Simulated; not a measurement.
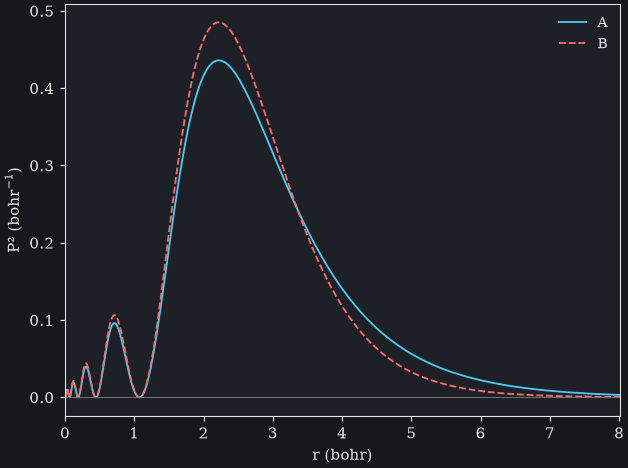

The At⁻ ion in [Rn] was computed in two surroundings: the Watson sphere of radius 2.93 bohr; the Watson sphere of radius 6.65 bohr. Method: scalar-relativistic Kohn-Sham, PBE, spin-polarised, spherical densities, point nucleus; computed with the in-house radial solver.

The plot shows P² of the 6p down orbital in both runs (large components where relativistic).

Which curve belongs to which run?

A is the Watson sphere of radius 6.65 bohr (⟨r⟩ = 2.86 bohr, eigenvalue −4.93 eV); B is the Watson sphere of radius 2.93 bohr (⟨r⟩ = 2.64 bohr, eigenvalue −8.63 eV). The smaller sphere makes the deeper well for the outer electrons.

Time and hardware: of two timed runs behind this, the shorter took 0.54 s of wall time and the longer 0.56 s, on one thread (processor not recorded).
